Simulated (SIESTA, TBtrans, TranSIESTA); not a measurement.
# Transport through BN in line between two Ru chains (relaxed at zero bias, lead layers held), part 2 of 5

How does BN in line between two Ru chains (relaxed at zero bias, lead layers held) carry current as the voltage rises? The current runs along the third cell vector; the first and last atoms are layers of the leads.

SIESTA 5.4.2, TranSIESTA 5.4.2 and TBtrans 5.4.2; PBE, numerical atomic orbitals (DZP), PseudoDojo norm-conserving files converted to PSML; Green functions with half-infinite leads (the session's first sound run).

So far. Step 2 (Relaxation with the leads held): The path lists 6 of the run's 7 geometries; the energy of the last one is missing from the table. From the first geometry to the last the energy changes by -0.702 eV. Step 3 (Bulk run of the lead): SIESTA lists orbital radii in bohr. The longest on the lead's atoms, 7.47 bohr, is 3.96 Å, so two such orbitals overlap up to 7.91 Å; the nearest atoms of layers two apart are 11.25 Å apart.

**4. Self-consistent junction, 0 V, case first run**

This step: PBE, numerical atomic orbitals (DZP), PseudoDojo norm-conserving files converted to PSML; open system by non-equilibrium Green functions (TranSIESTA 5.4.2).

System of this step: BN in line between two Ru chains as built, then relaxed. The cell holds 14 atoms: 12 Ru, 1 B and 1 N. Its edges and angles: a = 9.000 Å, b = 9.000 Å, c = 29.625 Å, α = 90.0°, β = 90.0°, γ = 90.0°. Regions: left electrode layer, 4 atoms (4 Ru); scattering region, 6 atoms (4 Ru, 1 B and 1 N); right electrode layer, 4 atoms (4 Ru). Vacuum lies along a and b. The structure's axis is c.

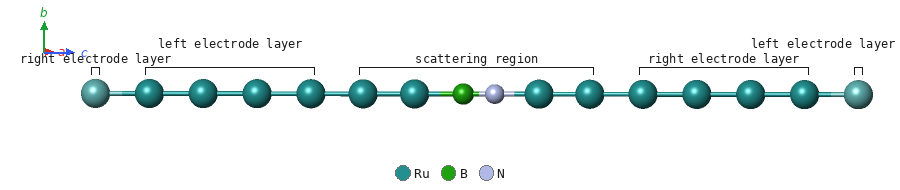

The cell of this step (ruthenium teal, boron green, nitrogen light blue). Some periodic images of atoms are drawn too.

Now the junction itself. A periodic cycle gives a start, then the density is found from Green functions with open boundaries, summed on a complex contour that starts below the deepest valence shell.

DEV.fdf reads:

```
SystemLabel DEV
NumberOfAtoms 14
NumberOfSpecies 3
%block ChemicalSpeciesLabel
  1 44 Ru
  2 5 B
  3 7 N
%endblock ChemicalSpeciesLabel
LatticeConstant 1.0 Ang
%block LatticeVectors
  9.000000 0.000000 0.000000
  0.000000 9.000000 0.000000
  0.000000 0.000000 29.625000
%endblock LatticeVectors
AtomicCoordinatesFormat Ang
%block AtomicCoordinatesAndAtomicSpecies
  4.500000 4.500000 1.125000 1
  4.500000 4.500000 3.375000 1
  4.500000 4.500000 5.625000 1
  4.500000 4.500000 7.875000 1
  4.500000 4.500000 10.054979 1
  4.500000 4.500000 12.205525 1
  4.500000 4.500000 14.241594 2
  4.500000 4.500000 15.556855 3
  4.500000 4.500000 17.407377 1
  4.500000 4.500000 19.525904 1
  4.500000 4.500000 21.750000 1
  4.500000 4.500000 24.000000 1
  4.500000 4.500000 26.250000 1
  4.500000 4.500000 28.500000 1
%endblock AtomicCoordinatesAndAtomicSpecies
XC.Functional GGA
XC.Authors PBE
PAO.BasisSize DZP
PAO.EnergyShift 0.01 Ry
PAO.SplitNorm 0.15
Mesh.Cutoff 300 Ry
ElectronicTemperature 300 K
Spin non-polarized
MaxSCFIterations 200
SCF.MustConverge true
SCF.DM.Tolerance 0.002
SCF.H.Tolerance 0.03 eV
TS.SCF.DM.Tolerance 0.0001
TS.SCF.H.Tolerance 2.205e-04 Ry
SCF.Mixer.Method Pulay
SCF.Mixer.Weight 0.1
SCF.Mixer.History 10
WriteMullikenPop 1
%block kgrid.MonkhorstPack
  1 0 0 0.0
  0 1 0 0.0
  0 0 6 0.0
%endblock kgrid.MonkhorstPack
%block TS.Elecs
  Left
  Right
%endblock TS.Elecs
%block TS.Elec.Left
  HS ELEC.TSHS
  DM-init bulk
  chemical-potential Left
  semi-inf-direction -A3
  electrode-position 1
  bulk true
  Eta 0.0001 eV
  Out-of-core true
  tbt.Out-of-core false
%endblock TS.Elec.Left
%block TS.Elec.Right
  HS ELEC.TSHS
  DM-init bulk
  chemical-potential Right
  semi-inf-direction +A3
  electrode-position end -1
  bulk true
  Eta 0.0001 eV
  Out-of-core true
  tbt.Out-of-core false
%endblock TS.Elec.Right
%block TS.ChemPots
  Left
  Right
%endblock TS.ChemPots
%block TS.ChemPot.Left
  mu V/2
  contour.eq
    begin
      C-Left
      T-Left
    end
%endblock TS.ChemPot.Left
%block TS.Contour.C-Left
  part circle
  from -100.0 eV + V/2 to -10 kT + V/2
  points 40
  method g-legendre
%endblock TS.Contour.C-Left
%block TS.Contour.T-Left
  part tail
  from prev to inf
  points 10
  method g-fermi
%endblock TS.Contour.T-Left
%block TS.ChemPot.Right
  mu -V/2
  contour.eq
    begin
      C-Right
      T-Right
    end
%endblock TS.ChemPot.Right
%block TS.Contour.C-Right
  part circle
  from -100.0 eV - V/2 to -10 kT - V/2
  points 40
  method g-legendre
%endblock TS.Contour.C-Right
%block TS.Contour.T-Right
  part tail
  from prev to inf
  points 10
  method g-fermi
%endblock TS.Contour.T-Right
TS.Elecs.Neglect.Principal true
TS.Contours.Eq.Pole 2.5 eV
%block TS.Contours.nEq
  neq
%endblock TS.Contours.nEq
%block TS.Contour.nEq.neq
  part line
  from -|V|/2 - 5 kT to |V|/2 + 5 kT
  delta 0.02 eV
  method mid-rule
%endblock TS.Contour.nEq.neq
SaveElectrostaticPotential true
DM.UseSaveDM true
SolutionMethod transiesta
TS.Voltage 0 eV
TS.SCF.dQ.Converge false
TS.Contours.nEq.Eta 0.005 eV
```

The run is started by

```console
> OMP_NUM_THREADS=1 mpirun -n 4 siesta DEV.fdf > main.scf0.out
```

The log of the run:

```text
[set-up: chosen lines alone; mixer, timer, moment and ruler lines and repeats of a warning are left out throughout]
                           *  WELCOME TO SIESTA  *
reinit: Reading from file DEV.fdf
reinit: System Label: DEV
Semicore shell(s) with  8 electrons included in the valence for Ru
# WARNING: This information might be incomplete!
siesta: System type = chain
initatomlists: Number of atoms, orbitals, and projectors:     14   254   232
redata: Spin configuration                          = none
redata: Mesh Cutoff                                 =   300.0000 Ry
redata: Max. number of SCF Iter                     =      200
Total number of electrons:   200.000000
siesta: k-grid: Number of k-points = 4
ts: Voltage                                         =    0.0000 Volts
ts: Electronic temperature                          =  300.000000 K
ts: Solution method                                 =    BTD
ts:           >> Electrodes <<
ts: >> Left
ts:   Semi-infinite direction for electrode         = negative wrt. E3
ts:   Chemical shift                                =    0.000000 eV
ts:   Electronic temperature                        =  300.000000 K
ts:   Bulk H, S in electrode region                 =    T
ts: >> Right
ts:   Semi-infinite direction for electrode         = positive wrt. E3
ts:   Chemical shift                                =    0.000000 eV
ts:   Electronic temperature                        =  300.000000 K
ts:   Bulk H, S in electrode region                 =    T
ts:            >> Residual contour <<
ts:    Number of poles                              =   16
ts:          >> Equilibrium contour <<
 Left principal cell is perfect!
 Right principal cell is perfect!
Attempting to read DM, EDM from TSDE file... Failed...
Attempting to read DM from file... Failed...
transiesta: Initialization run using siesta
InitMesh: MESH = 96 x 96 x 320 = 2949120
InitMesh: Mesh cutoff (required, used) =   300.000   314.456 Ry
[...]
iscf     Eharris(eV)        E_KS(eV)     FreeEng(eV)     dDmax    Ef(eV) dHmax(eV)
   scf:    1   -32935.165875   -33187.368481   -33187.454091  1.206143 -1.908044 40.781368
   scf:    2   -31457.793042   -32713.153142   -32713.186592  1.862769 -2.268497158.436187
   scf:    3   -33187.162041   -33215.574994   -33215.682103  1.560628 -2.773588 45.111246
   scf:    4   -32363.850242   -33036.598175   -33036.657283  1.623227 -2.939354 77.853244
   scf:    5   -32987.119436   -33171.425991   -33171.453677  1.191886 -3.243984 53.822011
   scf:    6   -33255.458435   -33245.852079   -33245.916697  0.537040 -3.570926 37.613769
   scf:    7   -33230.869774   -33268.133373   -33268.269229  0.693460 -3.743330 21.754219
   scf:    8   -33267.001664   -33272.472443   -33272.592355  0.264428 -3.835944 25.822916
   scf:    9   -33230.378441   -33270.665910   -33270.780107  0.445636 -4.022607 27.462717
   scf:   10   -33099.627753   -33216.878980   -33216.994946  1.006676 -4.402489 61.652117
   scf:   11   -33291.275013   -33258.610358   -33258.728421  0.398383 -4.398628 42.056488
   scf:   12   -33211.817088   -33281.841217   -33281.966348  1.032918 -4.380751 21.018367
   scf:   13   -33271.502322   -33286.662806   -33286.786226  0.297704 -4.471347 12.576969
   scf:   14   -33296.327924   -33294.564081   -33294.694379  0.198551 -4.417182  6.416229
   scf:   15   -33295.783638   -33295.464261   -33295.597111  0.064380 -4.445564  5.695308
   scf:   16   -33296.085448   -33295.975732   -33296.109971  0.073053 -4.478250  5.237850
   scf:   17   -33296.837293   -33296.466803   -33296.603287  0.029010 -4.472673  3.553412
   scf:   18   -33295.967253   -33296.243352   -33296.379325  0.018164 -4.483323  4.249898
   scf:   19   -33296.895992   -33296.637238   -33296.774144  0.030365 -4.472111  2.533024
   scf:   20   -33296.847080   -33296.803576   -33296.941108  0.025830 -4.464085  1.163671
   scf:   21   -33296.819487   -33296.832117   -33296.971090  0.017634 -4.463178  0.609165
   scf:   22   -33296.832779   -33296.842971   -33296.981353  0.009721 -4.465488  0.445889
   scf:   23   -33296.847424   -33296.851051   -33296.989824  0.010994 -4.462919  0.285813
   scf:   24   -33296.852532   -33296.853373   -33296.992074  0.006527 -4.458869  0.264416
[... further lines left out ...]
ts-q:    71.503    63.093     0.761    63.093     0.828  0.185E+00
ts-scf:    5   -42125.070510   -42125.645908   -42125.645908  0.079803 -4.429842  1.495376
ts-q:    71.324    63.093     0.752    63.093     0.822 -0.952E-02
ts-scf:    6   -42122.258379   -42124.000768   -42124.000768  0.024748 -4.429842  0.323845
ts-q:    71.339    63.093     0.757    63.093     0.823  0.113E-01
ts-scf:    7   -42124.463670   -42124.234368   -42124.234368  0.007227 -4.429842  0.174496
ts-q:    71.425    63.093     0.787    63.093     0.829  0.134E+00
ts-scf:    8   -42127.259564   -42125.785947   -42125.785947  0.022810 -4.429842  1.313863
ts-q:    71.179    63.093     0.791    63.093     0.831 -0.106E+00
ts-scf:    9   -42123.611705   -42124.854242   -42124.854242  0.043687 -4.429842  1.908629
ts-q:    71.203    63.093     0.792    63.093     0.829 -0.830E-01
ts-scf:   10   -42125.127993   -42125.000549   -42125.000549  0.012874 -4.429842  1.146745
ts-q:    71.294    63.093     0.796    63.093     0.831  0.142E-01
ts-scf:   11   -42126.378928   -42125.701827   -42125.701827  0.011381 -4.429842  0.259557
ts-q:    71.328    63.093     0.793    63.093     0.829  0.434E-01
ts-scf:   12   -42125.589788   -42125.658757   -42125.658757  0.014331 -4.429842  0.572049
ts-q:    71.302    63.093     0.794    63.093     0.830  0.192E-01
ts-scf:   13   -42125.513859   -42125.591588   -42125.591588  0.009019 -4.429842  0.069239
ts-q:    71.299    63.093     0.794    63.093     0.830  0.156E-01
ts-scf:   14   -42125.478825   -42125.535258   -42125.535258  0.001087 -4.429842  0.012798
ts-q:    71.299    63.093     0.794    63.093     0.830  0.148E-01
ts-scf:   15   -42125.487307   -42125.511286   -42125.511286  0.000409 -4.429842  0.005655
ts-q:    71.299    63.093     0.794    63.093     0.830  0.150E-01
ts-scf:   16   -42125.513202   -42125.512244   -42125.512244  0.000048 -4.429842  0.002609
SCF Convergence by DM+H criterion
max |DM_out - DM_in|         :     0.0000484538
max |H_out - H_in|      (eV) :     0.0026089184
     Q(TS) - Q(dev)          :     0.0150389322
SCF cycle converged after 16 iterations
[...]
siesta: E_KS(eV) =           -33297.2659
[...]
Max    5.488659    constrained
[...]
Max    5.488659    constrained
[...]
transiesta: Charge distribution, target =    200.00000
Total charge                  [Q]  :    200.01504
Device                        [D]  :     71.29875
Left                          [E1] :    63.09309
Left                 / device [C1] :     0.79367
Right                         [E2] :    63.09309
Right                / device [C2] :     0.82953
Other                         [O]  :      0.90691
Excess charge                [dQ]  :  1.50389E-02
[...]
siesta: Final energy (eV):
siesta:  Band Struct. =   -5891.601838
siesta:       Kinetic =   11002.085991
siesta:       Hartree =   26467.969372
siesta:         Edftu =       0.000000
siesta:       Eso     =       0.000000
siesta:    Ext. field =       0.000000
siesta:         Exch. =   -5322.022169
siesta:         Corr. =    -338.046941
siesta:     Bulk bias =       0.000000
siesta:   Exch.-corr. =   -5660.069110
siesta:  Ion-electron =  -65162.896827
siesta:       Ion-ion =      55.644697
siesta:       Ekinion =       0.000000
siesta: D3 dispersion =       0.000000
siesta:         Total =  -33297.265877
ts:         E-dN  =       0.000000
ts:     Band Stru =   -2047.008746
ts:       Kinetic =    3833.239383
ts:      Ion-elec =  -66822.296587
ts:         Total =  -42125.512244
siesta:         Fermi =      -4.429842
siesta: Atomic forces (eV/Ang):
siesta:      1    0.000000    0.000000   -0.015541
siesta:      2   -0.000000    0.000000   -0.021788
siesta:      3   -0.000000    0.000000    0.078306
siesta:      4   -0.000000   -0.000000    4.317979
siesta:      5   -0.000000   -0.000000   -5.488659
siesta:      6    0.000000    0.000000   -0.004061
siesta:      7    0.000000   -0.000000    0.023827
siesta:      8   -0.000000    0.000000   -0.120838
siesta:      9   -0.000000    0.000000    0.212961
siesta:     10    0.000000    0.000000    2.604470
siesta:     11    0.000000   -0.000000   -1.777011
siesta:     12    0.000000    0.000000    0.199622
siesta:     13    0.000000   -0.000000   -0.000592
siesta:     14   -0.000000    0.000000    0.001895
siesta: ----------------------------------------
siesta:    Tot    0.000000    0.000000    0.010571
[...]
WARNING: BASIS_ENTHALPY and BASIS_HARRIS_ENTHALPY files are deprecated. They will be removed in future releases.
[...]
Mulliken Atomic Populations:
Atom #   charge [q] valence [e]  Species
     1     0.000000   16.000000  Ru
     2     0.000018   15.999982  Ru
     3    -0.000097   16.000097  Ru
     4     0.056699   15.943301  Ru
     5    -0.106737   16.106737  Ru
     6     0.018244   15.981756  Ru
     7    -0.309826    3.309826  B
     8     0.108961    4.891039  N
     9     0.270134   15.729866  Ru
    10    -0.091125   16.091125  Ru
    11     0.037127   15.962873  Ru
    12     0.001559   15.998441  Ru
    13     0.000005   15.999995  Ru
    14    -0.000000   16.000000  Ru
--------------------
 Total    -0.015039
[...]
dhscf: Vacuum level (max, mean) =    0.373157    0.109537 eV
[...]
Job completed
Job completed
```

Elapsed: 52 s, on 4 MPI ranks of Arm Neoverse V1, shared host; peak memory 1.2 GiB.

Numbers from this step:

```yaml
orbitals: 254
excess_charge_of_the_open_region: 0.015 e
```

The open region is not held to a fixed charge; it ends 0.015 electron over neutrality, which is small.

**5. Transmission at zero bias, case first run**

This step: PBE, numerical atomic orbitals (DZP), PseudoDojo norm-conserving files converted to PSML; open system by non-equilibrium Green functions (TBtrans 5.4.2).

With the Hamiltonian fixed, the transmission follows on an energy grid along the real axis; no further self-consistency is needed.

TBT.fdf reads:

```
TS.Voltage 0 eV
%block TBT.k
  1 0 0 0.0
  0 1 0 0.0
  0 0 1 0.0
%endblock TBT.k
%block TBT.Contour.line
  from -2.0125 eV to 2.0125 eV
  delta 0.025 eV
  method mid-rule
%endblock TBT.Contour.line
TBT.T.Bulk true
TBT.DOS.Gf true
TBT.T.Eig 3
TBT.Elecs.Eta 0.0001 eV
TBT.DOS.A true
TBT.Current.Orb true
%include DEV.fdf
```

The run is started by

```console
> OMP_NUM_THREADS=1 mpirun -n 4 tbtrans TBT.fdf > main.tbt0.out
```

The log of the run:

```text
[set-up: chosen lines alone; mixer, timer, moment and ruler lines and repeats of a warning are left out throughout]
                           *  WELCOME TO TBtrans  *
reinit: Reading from file TBT.fdf
reinit: System Label: DEV
tbt: Number of transport k-points = 1
tbt: Electronic temperature (reference)             =  300.0000 K
tbt: No applied bias
tbt:           >> Electrodes <<
tbt: >> Left
tbt:   Chemical shift                               =    0.000000 eV
tbt:   Electronic temperature                       =  300.000000 K
tbt:   Electrode self-energy imaginary Eta          =  0.1000E-03 eV
tbt: >> Right
tbt:   Chemical shift                               =    0.000000 eV
tbt:   Electronic temperature                       =  300.000000 K
tbt:   Electrode self-energy imaginary Eta          =  0.1000E-03 eV
ts:              >> TBtrans contour <<
 Left principal cell is perfect!
 Right principal cell is perfect!
Region (6): [A]-device
  [ 5 -- 10 ]
  [ 1 -- 4 ]
  [ 5 -- 7 ]
  [ 11 -- 14 ]
  [ 7 -- 10 ]
Region (2): [TRI] device region
tbt: [memory] sum of electrode and sparse: 1.229 MB
tbt: Estimated file size of DEV.TBT.nc: 5.006 MB
[...]
Currents (ensure entire Fermi function window):
Left -> Right, V [V] / I [A]:  0.00000     V /  0.00000     A
Left -> Right, V [V] / P [W]:  0.00000     V /  0.00000     W
```

Elapsed: 2.8 s, on 4 MPI ranks; peak memory 0.18 GiB.

Numbers from this step:

```
transmission at the Fermi level : 0.9059
open channels of the lead       : 5.996
conductance                     : 0.9060 G₀
thermopower                     : -0.9706 μV/K
```

One spin. The transmission by energy, zero at the Fermi level:

| energy (eV) | transmission |
| --- | --- |
| -2.0000 | 0.970 |
| -1.7500 | 0.894 |
| -1.5000 | 0.828 |
| -1.2500 | 0.755 |
| -1.0000 | 0.791 |
| -0.7500 | 0.823 |
| -0.5000 | 0.851 |
| -0.2500 | 0.878 |
| 0.0000 | 0.906 |
| 0.2500 | 0.938 |
| 0.5000 | 0.982 |
| 0.7500 | 1.04 |
| 1.0000 | 1.12 |
| 1.2500 | 1.23 |
| 1.5000 | 1.36 |
| 1.5750 | 1.42 |
| 1.7500 | 1.40 |
| 1.8750 | 1.42 |
| 2.0000 | 1.39 |

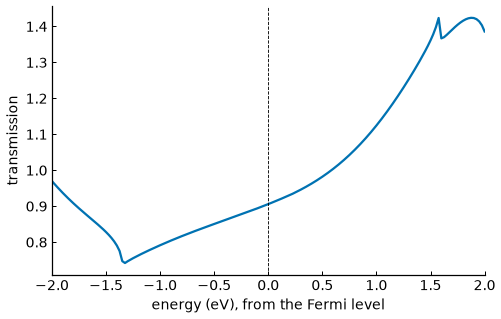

Transmission, plotted against energy.

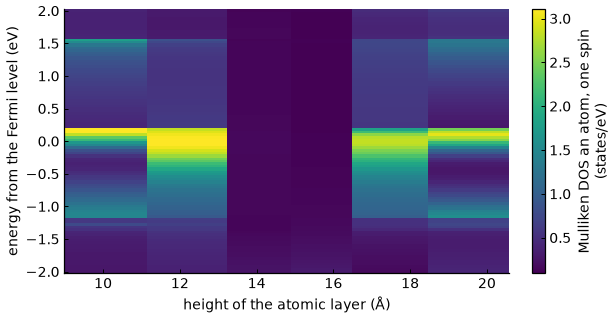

Mulliken DOS an atom, one spin over height of the atomic layer and energy from the Fermi level.

One spin. Open channels of the lead against energy, zero at the Fermi level:

| energy (eV) | open channels of the lead |
| --- | --- |
| -2.000 | 3.00 |
| -1.500 | 3.00 |
| -1.000 | 6.00 |
| -0.500 | 6.00 |
| 0.000 | 6.00 |
| 0.500 | 4.00 |
| 1.000 | 4.00 |
| 1.500 | 4.00 |
| 2.000 | 3.00 |

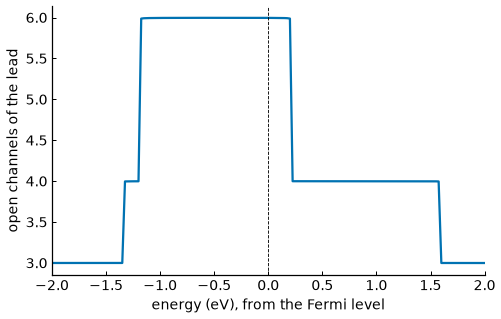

Open channels of the lead against energy.

The density of states, device has structure finer than the step of the table below, so its rows give means over 0.25 eV, whole bins alone (the curve runs from -2 to 2 eV). Peaks (eV: height): -1.125: 5.33, 0.125: 11.7, 1.575: 5.16.

One spin; device region. The density of states, device by energy, zero at the Fermi level; means over each step:

| energy (eV) | density of states, device (states/eV) |
| --- | --- |
| -1.75 | 1.71 |
| -1.50 | 1.82 |
| -1.25 | 3.28 |
| -1.00 | 4.91 |
| -0.75 | 4.25 |
| -0.50 | 4.33 |
| -0.25 | 6.17 |
| 0.00 | 10.3 |
| 0.25 | 5.09 |
| 0.50 | 2.26 |
| 0.75 | 2.47 |
| 1.00 | 2.78 |
| 1.25 | 3.28 |
| 1.50 | 3.94 |
| 1.75 | 1.78 |

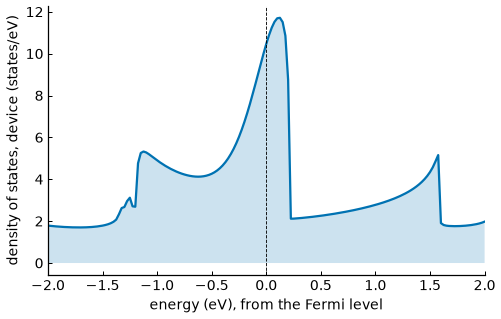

Density of states, device against energy.

The eigenchannel transmission by energy, zero at the Fermi level:

| energy (eV) | channel 1 = channel 2 | channel 3 |
| --- | --- | --- |
| -2.0000 | 0.355 | 0.260 |
| -1.7500 | 0.337 | 0.220 |
| -1.5000 | 0.332 | 0.164 |
| -1.2500 | 0.335 | 0.0860 |
| -1.0000 | 0.342 | 0.108 |
| -0.7500 | 0.351 | 0.120 |
| -0.5000 | 0.362 | 0.127 |
| -0.2500 | 0.374 | 0.129 |
| 0.0000 | 0.389 | 0.127 |
| 0.2500 | 0.409 | 0.121 |
| 0.5000 | 0.435 | 0.111 |
| 0.7500 | 0.471 | 0.101 |
| 1.0000 | 0.516 | 0.0929 |
| 1.2500 | 0.571 | 0.0885 |
| 1.5000 | 0.630 | 0.101 |
| 1.7500 | 0.681 | 0.0436 |
| 2.0000 | 0.675 | 0.0368 |

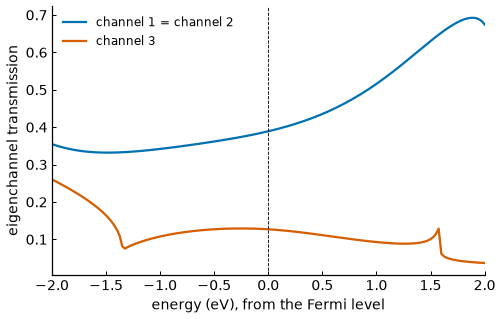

Eigenchannel transmission against energy.

The conductance is 0.906 G0. The largest eigenchannels at the Fermi level pass 0.39, 0.39 and 0.13. By hand: With G0 = 2e²/h = 77.48 µS, G = 0.906 × 77.48 µS = 70.2 µS, a resistance of 14.2 kΩ. Mott's formula S = −(π²k²T/3e) d ln T/dE has the factor 7.33 µV/K × eV at 300 K; T(−0.05 eV) = 0.9000 and T(+0.05 eV) = 0.9120 give a slope of 0.132 per eV and S ≈ -0.969 µV/K, against -0.971 from the full integral. The shot noise follows from the channels: F = ΣT(1 − T)/ΣT = 0.586 / 0.905 = 0.65.

(Part 2 of 5 ends here.)

[Logs are printed without paths, hosts, clocks, repeated set-up lines and the standing remarks that a program may print on its own settings, such as how far it seeks lower states.]

[Hosts, paths, dates, database ids (printed as entryN), source tags and the programs' standing remarks are cut or masked in the printed files.]

[The hand estimate by Mott's formula is printed only where it lies within 25 % of the full integral.]
